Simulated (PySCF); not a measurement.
**C$_{5}$H$_{11}$FOSi: density, localisation and related maps**

Input file:

```
{"job": {"xc": "PBE0", "basis": "pcSseg-1", "solvent": "acetone", "kind": "nmr", "pop": true}, "charge": 0, "multiplicity": 1}
F      2.564505     0.524124     0.367303
C      1.343035     0.363879     0.983024
C      0.241491     0.218064    -0.060202
Si     0.378731     1.605270    -1.368793
C     -1.121532     0.146851     0.653981
C     -1.458466    -1.359303     0.673506
O     -0.300571    -2.041431     0.246292
C      0.336816    -1.187035    -0.674153
H      1.194315     1.253517     1.604104
H      1.422041    -0.527125     1.615992
H      0.369084     2.885114    -0.659003
H     -0.807603     1.501689    -2.222562
H      1.597248     1.428902    -2.148570
H     -1.889386     0.701137     0.115119
H     -1.057639     0.552728     1.663237
H     -2.290926    -1.573400    -0.012510
H     -1.715207    -1.733207     1.665785
H      1.363166    -1.529014    -0.803722
H     -0.178905    -1.221508    -1.646290
```

Launched as:

```sh
OMP_NUM_THREADS=1 python ens_run.py task.json out
```

Geometry: GFN2-xTB.

Computed with PySCF, PBE0/pcSseg-1, SCF density, in a acetone solvent model, non-relativistic.

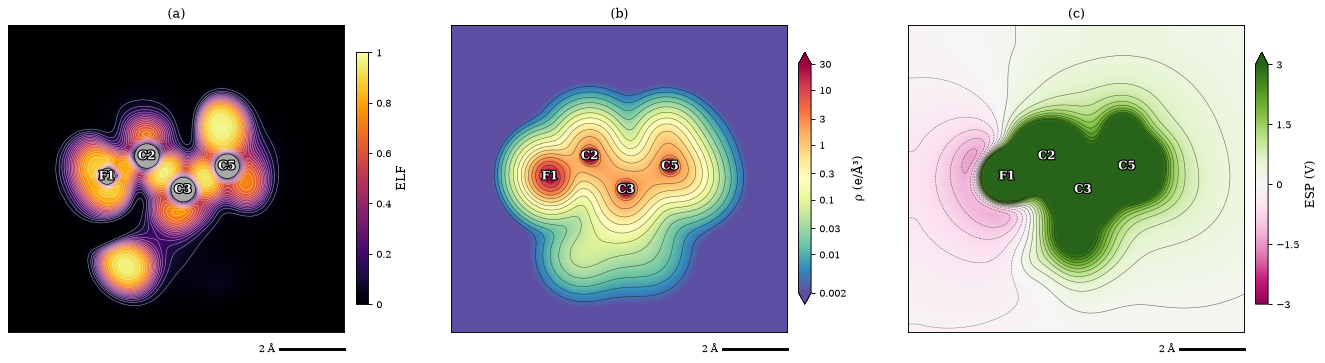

Figure 1. (a) electron localisation function; (b) total electron density; (c) electrostatic potential on the plane of atoms F1, C2 and C3. Grey discs cover the atomic cores in the ELF map.

> Read the bonding off the picture.

Atoms in the plane: F and C.
C–F (1.38 Å): the density is about 2.1 e/Å³ at the midpoint, with its minimum of 1.6 e/Å³ about 0.5 Å from C; the ELF peaks at about 0.80 between the atoms: a polar covalent bond.
C–C (1.52 Å): ρ is about 1.7 e/Å³ halfway; the ELF peaks at about 0.95 between the atoms; localised, covalent bonding.
The ELF also peaks beside F1, away from the bonds: lone-pair regions.
In this plane, outside the dense part of the molecule, the potential is most negative (−1.4 V) near F1.

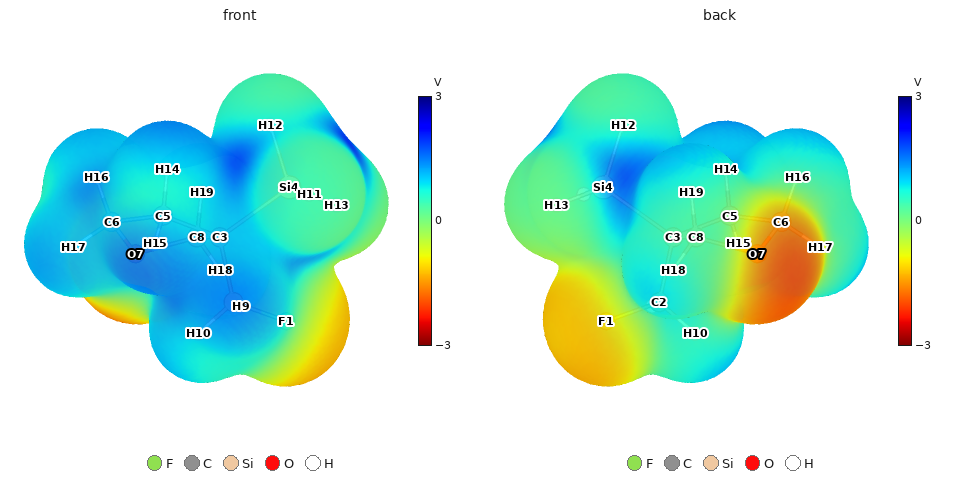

Figure 2. The electrostatic potential painted on the density surface at 0.004 e/bohr³, seen from the front and from behind; red is negative and blue positive.

> Describe the electrostatic potential map.

The most negative region (about −2.0 V, or −46 kcal/mol for a unit charge) lies over O7, the most positive (about +1.8 V, or +42 kcal/mol for a unit charge) over Si4. O7 is a likely acceptor of a hydrogen bond.

> What dipole moment does the calculation give?

Its dipole moment is 2.90 D.

Timing: the PBE0/pcSseg-1 NMR shielding run behind this (19 atoms in its input) needed 27 s of wall time on one thread of AMD EPYC 9R45, with a peak memory of 1.1 GiB. The host was shared, so the time is rough.
